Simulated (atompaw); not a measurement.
## Run report: Ti, pseudopotential generation

- system: titanium (Ti, Z = 22), core [Ne] 3s2, reference valence 3p6 3d2 4s1.5 4p0.5, valence charge 10.
- method: PAW (atompaw) potential, PBE, scalar-relativistic, made with atompaw 4.2.0.5

### Input file
```
Ti 22
GGA-PBE scalarrelativistic loggrid 1500 logderivrange -5 5 251
4 4 3 0 0 0
4 0 1.5
4 1 0.5
3 2 2
0 0 0
c
c
c
v
c
v
v
v
2
3.00 2.95 2.00 2.75
y
0.8
n
n
y
3.2
n
custom rrkj vanderbiltortho sinc
3 0 troulliermartins
3.00
3.00
1.55
1.60
3.00
2.15
```

The lines that ask for output files, and the closing END, are left off the end of the input.

Command:
```bash
atompaw < Ti.input > Ti.log
```

### Output
```
 Completed calculations for Ti (AE)

 Exchange-correlation type: GGA, Perdew-Burke-Ernzerhof

 Radial integration grid is logarithmic
 r0 =   3.7230371E-04 h =   8.1906817E-03   n =      1500 rmax =   8.0000000E+01

 Scalar relativistic calculation

 AEatom converged in  35 iterations
   nz     =  22.00
   delta  =       4.517797750244E-17

 All Electron Orbital energies:
  n  l      occupancy      energy
  1  0      2.0000000E+00 -3.5790757E+02
  2  0      2.0000000E+00 -3.9513116E+01
  3  0      2.0000000E+00 -4.6539587E+00
  4  0      1.5000000E+00 -3.5756373E-01
  2  1      6.0000000E+00 -3.2701557E+01
  3  1      6.0000000E+00 -2.9066846E+00
  4  1      5.0000000E-01 -1.3138427E-01
  3  2      2.0000000E+00 -3.5949980E-01

 Total energy
   Total                    :    -1707.01727425316790

 ---
 Completed calculations for Ti (SC)

 Exchange-correlation type: GGA, Perdew-Burke-Ernzerhof

 Radial integration grid is logarithmic
 r0 =   3.7230371E-04 h =   8.1906817E-03   n =      1500 rmax =   8.0000000E+01

 Scalar relativistic calculation

 SCatom converged in   1 iterations
   nz     =  22.00
   delta  =       6.212491013092E-18

 Valence Electron Orbital energies:
  n  l      occupancy      energy
   4  0      1.5000000E+00 -3.5756373E-01
   3  1      6.0000000E+00 -2.9066846E+00
   4  1      5.0000000E-01 -1.3138427E-01
   3  2      2.0000000E+00 -3.5949980E-01

 Total energy
   Total                    :    -1707.01727425433046
   Valence                  :     -145.85706234176206

 PAW parameters:
       lmax =            2
         rc =    3.0211434265626753
        irc =         1100
   rc_shape =    2.9720500850581777
    rc_vloc =    2.0057918493459810
    rc_core =    2.7608159231658895
   Vloc: Norm-conserving Troullier-Martins with l= 3;e=   0.0000E+00
   Projector type: RRKJ pseudization + Vanderbilt ortho.
   Sinc^2 compensation charge shape zeroed at   2.9721E+00

 Number of basis functions     6
 No.   n  nodes  l      Energy         Cp coeff         Occ
  1    4    3    0   -0.3575637E+00  0.7544962E+02  0.1500000E+01
  2  999    4    0    0.8000000E+00  0.7543829E+00  0.0000000E+00
  3    3    1    1   -0.2906685E+01 -0.2528133E+01  0.6000000E+01
  4    4    2    1   -0.1313843E+00 -0.2243769E+02  0.5000000E+00
  5    3    0    2   -0.3594998E+00  0.5659251E+01  0.2000000E+01
  6  999    1    2    0.3200000E+01 -0.3392542E-02  0.0000000E+00

 Eigenvalues of overlap operator (in the basis of projectors):
    1        3.51407019E-03
    2        1.82484711E-02
    3        7.94332962E-01
    4        2.77522185E+01
    5        1.28778358E+02
    6        6.05643902E+03

 Orbital leakage outside PAW augmentation regions
   orb  is_core?  %out_of_sphere
   1 0    T          -0.00
   2 0    T           0.00
   3 0    T           0.03
   4 0    F          59.26
   2 1    T           0.00
   3 1    F           0.16
   4 1    F          82.58
   3 2    F           8.17

 Summary of PAW energies
   Total valence energy     :   -145.85355886520921
   Smooth energy            :     -8.13519153658744
   One center               :   -137.71836732862175
   Smooth kinetic           :     26.99132032993812
   Vloc energy              :    -28.35548540591976
   Smooth exch-corr         :     -7.68281287992336
   One-center xc            :    -76.11529367525137
```

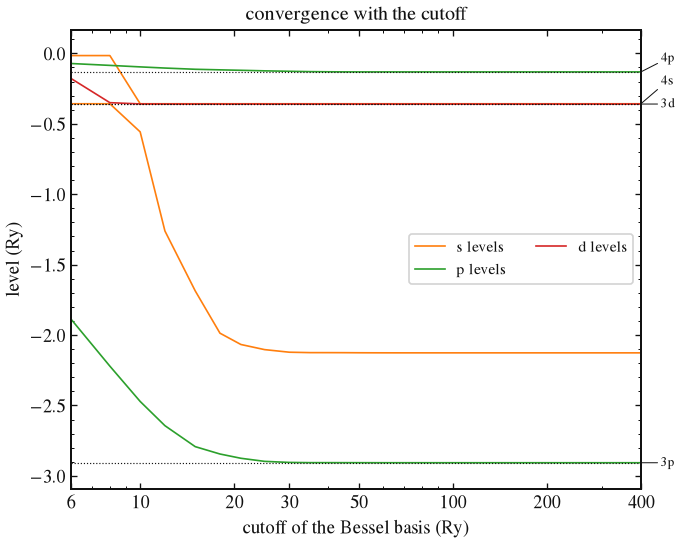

Fig. 1: The pseudo-atom Hamiltonian at the reference potential is diagonalised in spherical Bessel functions (20 bohr box) up to the cutoff. Curves: the lowest levels of each channel that holds a bound state. Dotted lines: the all-electron valence levels.

- Ghost states: ghost state below the valence levels: s at -28.9 eV. A ghost is a state of the pseudo-atom that lies below a valence level of its channel, or is bound in a channel without one, and matches no all-electron valence level; bound levels above the valence ones can be real empty states. In Ry: s -2.13.
- Onset of the ghost: the lowest s curve lies clearly below the lowest valence level of its channel from about 10 Ry on and ends at -2.13 Ry.
- All-electron valence levels: 4s: -0.36 Ry; 3p: -2.91 Ry; 4p: -0.13 Ry; 3d: -0.36 Ry.

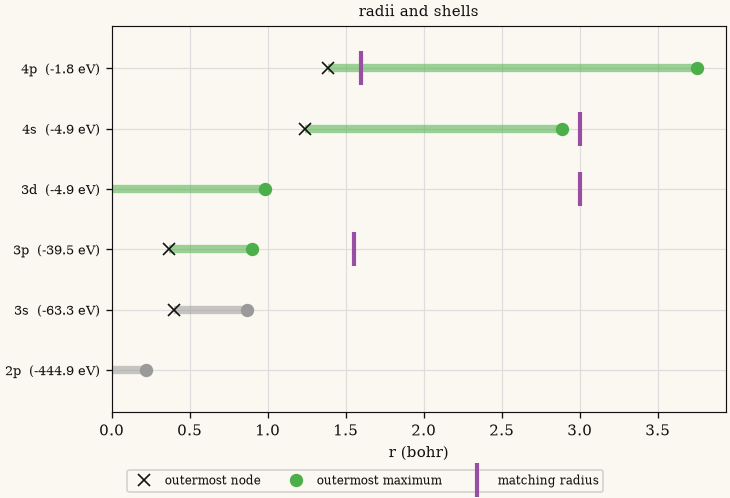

Fig. 2: Outer shells of the all-electron reference atom: each bar runs from the outermost node (or the nucleus) to the outermost maximum of u(r); the tick is the radius chosen for the pseudo-wave. Shells without a tick have no pseudo-wave of their own. Levels, nodes and maxima are from ld1.x, scalar-relativistic.

- Radii against the shells: 3p: 1.55 bohr, outside the maximum; 3d: 3.00 bohr, outside the maximum; 4s: 3.00 bohr, outside the maximum; 4p: 1.60 bohr, between node and maximum.

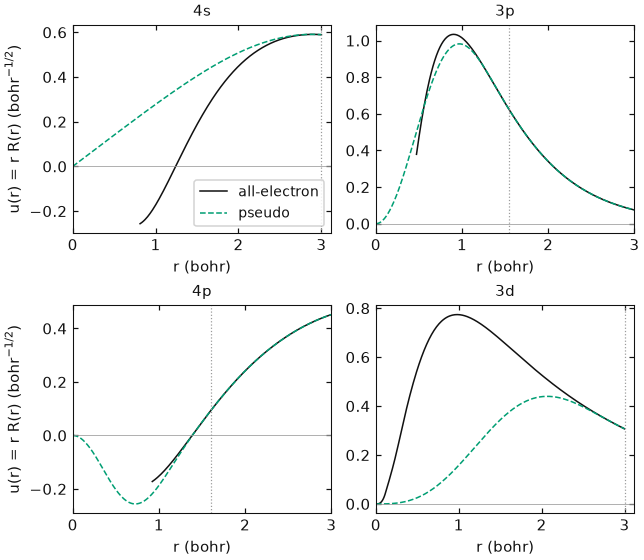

Fig. 3: Partial waves u(r) = r R(r), all-electron (solid) and pseudo (dashed). Dotted lines mark the matching radii. The innermost oscillations of some all-electron curves aren't drawn. Pseudo-waves: 4s has no node; 3p has no node; 4p has a node at about 1.4 bohr; 3d has no node. A node in 4p is allowed, since a lower shell of the same l is also in the valence.

### Key numbers

- outcome: generated, with a ghost state
- cutoffs needed: 35 Ry and 60 Ry (the cutoffs, on a coarse ladder, from which the occupation-weighted sum of valence levels, in a spherical-Bessel basis at the reference potential, stays within 10 and 1 mRy of its value at 400 Ry); ghost states and empty shells don't enter this sum
- ghost test: ghost state below the valence levels: s at -28.9 eV (spherical-Bessel basis up to 400 Ry, 20 bohr box)
- lowest eigenvalue of the overlap operator S in a Bessel basis (separate test): 0.26 (p channel)
- overlap eigenvalues printed by atompaw (projector basis): 0.00351, 0.0182, 0.794, 27.8, 129, 6.06e+03
- share of each valence orbital outside the PAW sphere: 4s 59 %, 3p 0 %, 4p 83 %, 3d 8 %
- range over which the phases arctan(r u′/u) at the test radius agree within 0.05 rad (a looser test near the poles than one of phase shifts): s: between about -2.0 and 3.4 Ry; p: up to about 4.1 Ry; d: up to about 0.3 Ry
- valence energy, all-electron and PAW: −145.8571 and −145.8536 Ry
- hardware: 1 CPU thread, shared host
- wall time: 2.7 s

### Notes

The potential has a bound ghost state, so it can't be used as it stands.
